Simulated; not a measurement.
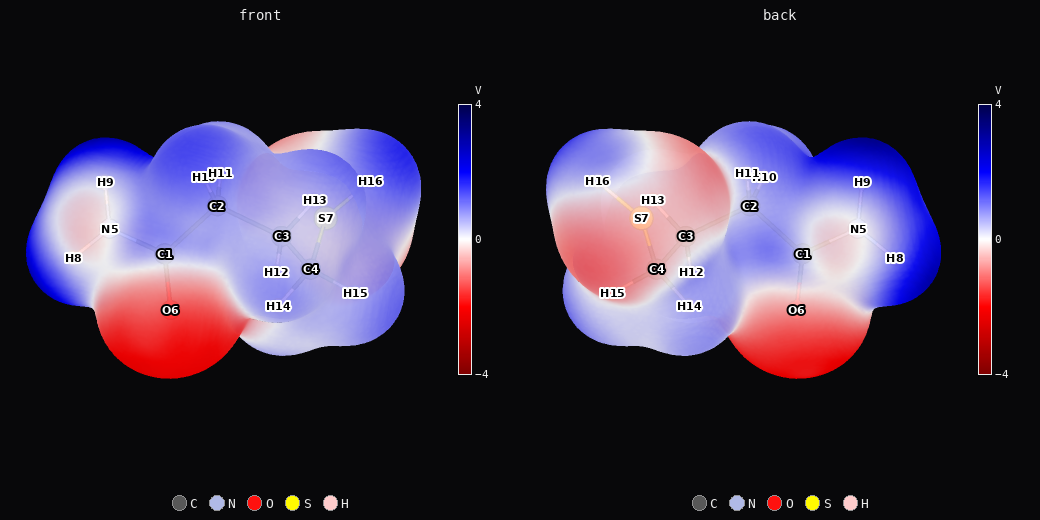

The picture shows: C4H9NOS (SMILES NC(=O)CCCS). The molecular electrostatic potential painted on the density surface at 0.004 e/bohr³, seen from the front and from behind; red is negative and blue positive.

Geometry: B3LYP/def2-SVP.

Computed with isolated molecule in a Gaussian basis; Kohn-Sham density functional theory, functional PBE0.

```yaml
atoms:
  - { symbol: C, position_ang: [-1.0334, 0.9542, 0.6983] }
  - { symbol: C, position_ang: [0.1497, 0.4915, 1.5511] }
  - { symbol: C, position_ang: [-0.1561, 0.4882, 3.0479] }
  - { symbol: C, position_ang: [-1.1623, -0.5747, 3.4973] }
  - { symbol: N, position_ang: [-0.8895, 0.7428, -0.6423] }
  - { symbol: O, position_ang: [-2.0211, 1.4911, 1.1696] }
  - { symbol: S, position_ang: [-0.6757, -2.3204, 3.1725] }
  - { symbol: H, position_ang: [-1.6397, 1.0311, -1.2592] }
  - { symbol: H, position_ang: [-0.0941, 0.2555, -1.0318] }
  - { symbol: H, position_ang: [0.9931, 1.1730, 1.3405] }
  - { symbol: H, position_ang: [0.4691, -0.5131, 1.2249] }
  - { symbol: H, position_ang: [-0.5686, 1.4722, 3.3258] }
  - { symbol: H, position_ang: [0.7864, 0.3625, 3.6079] }
  - { symbol: H, position_ang: [-2.1118, -0.4459, 2.9568] }
  - { symbol: H, position_ang: [-1.3851, -0.4651, 4.5691] }
  - { symbol: H, position_ang: [0.3987, -2.3443, 3.9969] }
```

**Which sites attract a positive test charge, and which a negative one?**

A positive charge is drawn to the negative regions and a negative charge to the positive ones. The most negative region (about −2.1 V) lies over O6, the most positive (about +3.0 V) over H9. O6 is a likely acceptor of a hydrogen bond.

**How polar is the molecule by this calculation?**

Its dipole moment is 3.22 D.

The run behind this (16 atoms in its input) needed 6.3 s of wall time on 4 threads of Arm Neoverse V1. Command: `dft run input.yaml --threads 4 --pin off --max-ram 7830MiB --events-out events.jsonl --progress --plain --runs-dir runs`. The host was shared, and the program was a development build.
